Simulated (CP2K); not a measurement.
# C3H7N (cyclopropylamine): AM1

What is the energy change on altering one bond length of C3H7N (cyclopropylamine) at AM1? 

The results are computed with CP2K 2026.2.

4 further runs of the same task are left out: 1 that didn't finish, 3 set aside as unsound or not needed.

## 1. The molecule

The species is C3H7N (11 atoms), meant as a singlet with charge 0. SMILES: `NC1CC1`. The coordinates come from a PBE0-D4/def2-TZVP relaxation. This is one conformer, not always the lowest.

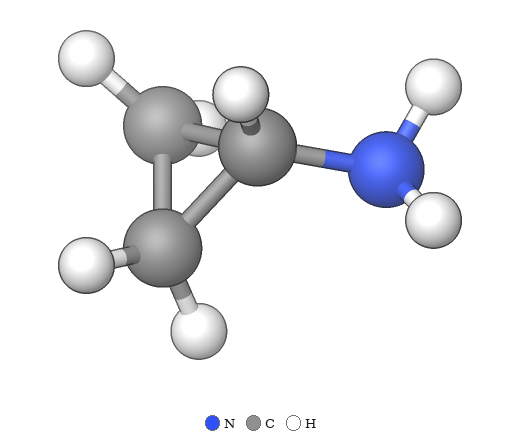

The structure, seen from a chosen angle (nitrogen blue, carbon grey, hydrogen white).

## 2. The energy at AM1

Contents of mol.inp:

```
&GLOBAL
 PROJECT_NAME mol
 RUN_TYPE ENERGY
 PRINT_LEVEL MEDIUM
&END GLOBAL

&FORCE_EVAL
 METHOD QUICKSTEP
 &DFT
  # Quickstep
  &QS
   METHOD AM1
   EPS_DEFAULT 1.0E-10
   &SE
    &COULOMB
     CUTOFF [angstrom] 50
     RC_RANGE [angstrom] 0
    &END COULOMB
    &EXCHANGE
     CUTOFF [angstrom] 50
     RC_RANGE [angstrom] 0
    &END EXCHANGE
   &END SE
  &END QS
  &POISSON
   PERIODIC NONE
   POISSON_SOLVER ANALYTIC
  &END POISSON
  &SCF
   SCF_GUESS ATOMIC
   EPS_SCF 1.0E-06
   MAX_SCF 150
   ADDED_MOS 4
   &DIAGONALIZATION
    ALGORITHM STANDARD
   &END DIAGONALIZATION
   &MIXING
    METHOD DIRECT_P_MIXING
    ALPHA 0.4
   &END MIXING
  &END SCF
  # extra output
  &PRINT
   &MOMENTS
    PERIODIC F
    REFERENCE COM
    MAX_MOMENT 1
   &END MOMENTS
   &MO ON
    ENERGIES T
    OCCUPATION_NUMBERS T
    NDIGITS 6
    &EACH
     QS_SCF 0
    &END EACH
    ADD_LAST NUMERIC
   &END MO
   &HIRSHFELD OFF
   &END HIRSHFELD
  &END PRINT
 &END DFT
 &SUBSYS
  # box in angstrom
  &CELL
   ABC 13.2 13 13
   PERIODIC NONE
  &END CELL
  &COORD
   N     -1.141310     0.922600    -0.439310
   C      0.163770     0.489760    -0.037670
   C      0.230400    -0.635790     0.944540
   C      0.595180    -0.868230    -0.491310
   H     -1.116440     1.351080    -1.356220
   H     -1.514170     1.604590     0.209390
   H      0.954840     1.235920     0.042510
   H      1.020850    -0.627310     1.684370
   H     -0.717670    -1.033510     1.283450
   H      1.637360    -1.020160    -0.742340
   H     -0.112810    -1.418930    -1.097410
  &END COORD
  &TOPOLOGY
   &CENTER_COORDINATES
   &END CENTER_COORDINATES
  &END TOPOLOGY
 &END SUBSYS
&END FORCE_EVAL
```

Command:

```bash
$ OMP_NUM_THREADS=1 cp2k.psmp -i mol.inp -o mol.out
```

The program printed, cut to the lines that bear on the results:

```text
CP2K| version string:                                       CP2K version 2026.2
[...]
 GLOBAL| Method name                                                        CP2K
[...]
 GLOBAL| Run type                                                         ENERGY
[...]
                             - Atoms:                                         11
[...]
                             - Spherical basis functions:                     23
[...]
 Number of electrons:                                                         24
[...]
     1 P_Mix/Diag. 0.40E+00    0.0     0.77893759       -17.7240512293 -1.77E+01
[...]
    17 DIIS/Diag.  0.19E-06    0.0     0.00000025       -25.2303212882 -2.56E-12
  *** SCF run converged in    17 steps ***
  Core-core repulsion energy [eV]:                           1638.28159784189756
  Core Hamiltonian energy [eV]:                             -1070.36329657383840
  Two-electron integral energy [eV]:                        -2508.94051733092056
  Electronic energy [eV]:                                   -2324.83355523929868
  Total energy [eV]:                                         -686.55195739740122
  Atomic reference energy [eV]:                               687.57722561033609
  Heat of formation [kcal/mol]:                                23.64324853816163
[...]
 SE_DIPOLE| Moment [Debye]         -0.81456779      -1.14873608      -0.02091858
 SE_DIPOLE| Derivative [a.u.]       0.00000000       0.00000000       0.00000000
 ENERGY| Total FORCE_EVAL ( QS ) energy [hartree]            -25.230321288198056
[...]
```

Wall time 0.28 s (1 thread of Arm Neoverse V1, shared host).

## 3. The distorted shape at the same level

Contents of job.inp:

```
&global
 project job
 run_type ENERGY
 print_level MEDIUM
&end global
&force_eval
 method Quickstep
 &dft
  charge 0
  multiplicity 1
  &qs
   method AM1
   eps_default 1.0E-10
   &se
    &coulomb
     cutoff [angstrom] 50
     rc_range [angstrom] 0
    &end coulomb
    &exchange
     cutoff [angstrom] 50
     rc_range [angstrom] 0
    &end exchange
   &end se
  &end qs
  &poisson
   periodic NONE
   poisson_solver ANALYTIC
  &end poisson
  &scf
   scf_guess ATOMIC
   eps_scf 1.0E-06
   max_scf 150
   added_mos 4
   &diagonalization
    algorithm STANDARD
   &end diagonalization
   &mixing
    method DIRECT_P_MIXING
    alpha 0.4
   &end mixing
  &end scf
  &print
   &moments
    periodic F
    reference COM
    max_moment 1
   &end moments
   &mo ON
    energies T
    occupation_numbers T
    ndigits 6
    &each
     qs_scf 0
    &end each
    add_last NUMERIC
   &end mo
   &hirshfeld OFF
   &end hirshfeld
  &end print
 &end dft
 &subsys
  &cell
   abc [angstrom] 13.2 13 13
   periodic NONE
  &end cell
  &coord
   N     -1.259998     0.810650    -0.451340
   C      0.045082     0.377810    -0.049700
   C      0.111712    -0.747740     0.932510
   C      0.476492    -0.980180    -0.503340
   H     -1.235128     1.239130    -1.368250
   H     -1.632858     1.492640     0.197360
   H      0.954840     1.235920     0.042510
   H      0.902162    -0.739260     1.672340
   H     -0.836358    -1.145460     1.271420
   H      1.518672    -1.132110    -0.754370
   H     -0.231498    -1.530880    -1.109440
  &end coord
  &topology
   &center_coordinates
   &end center_coordinates
  &end topology
 &end subsys
&end force_eval
```

Command:

```bash
$ OMP_NUM_THREADS=1 cp2k.psmp job.inp > job.out
```

The program printed, cut to the lines that bear on the results:

```text
CP2K| version string:                                       CP2K version 2026.2
[...]
 GLOBAL| Method name                                                        CP2K
[...]
 GLOBAL| Run type                                                         ENERGY
[...]
                             - Atoms:                                         11
[...]
                             - Spherical basis functions:                     23
[...]
 Number of electrons:                                                         24
[...]
     1 P_Mix/Diag. 0.40E+00    0.0     0.77894716       -17.7846487145 -1.78E+01
[...]
    17 DIIS/Diag.  0.15E-06    0.0     0.00000022       -25.2215096138 -1.81E-12
  *** SCF run converged in    17 steps ***
  Core-core repulsion energy [eV]:                           1629.66997543721391
  Core Hamiltonian energy [eV]:                             -1068.79067924914989
  Two-electron integral energy [eV]:                        -2494.38295146105247
  Electronic energy [eV]:                                   -2315.98215497967612
  Total energy [eV]:                                         -686.31217954246210
  Atomic reference energy [eV]:                               687.57722561033609
  Heat of formation [kcal/mol]:                                29.17265766910882
[...]
 SE_DIPOLE| Moment [Debye]         -0.78853397      -1.15914668      -0.01261996
 SE_DIPOLE| Derivative [a.u.]       0.00000000       0.00000000       0.00000000
 ENERGY| Total FORCE_EVAL ( QS ) energy [hartree]            -25.221509613782558
[...]
```

It took 0.28 s on 1 thread of Arm Neoverse V1, shared host.

## 4. Summary of results

At AM1:

| quantity | value |
| --- | --- |
| first shape: total energy | -25.23032 Eh |
| first shape: dipole moment | 1.41 D |
| first shape: HOMO energy | -9.89 eV |
| first shape: LUMO energy | 2.99 eV |
| first shape: HOMO–LUMO gap | 12.87 eV |
| first shape: heat of formation | 23.6 kcal/mol |
| distorted shape: total energy | -25.22151 Eh |
| distorted shape: dipole moment | 1.40 D |
| distorted shape: HOMO energy | -9.80 eV |
| distorted shape: LUMO energy | 3.03 eV |
| distorted shape: HOMO–LUMO gap | 12.83 eV |
| distorted shape: heat of formation | 29.2 kcal/mol |
| energy change with the C2–H7 bond stretched from 1.090 to 1.254 Å | 0.240 eV |

What this shows: With the C2–H7 bond stretched from 1.090 to 1.254 Å the energy rises by 0.24 eV (5.5 kcal/mol). The first shape isn't relaxed at this level, so the change isn't measured from a minimum.
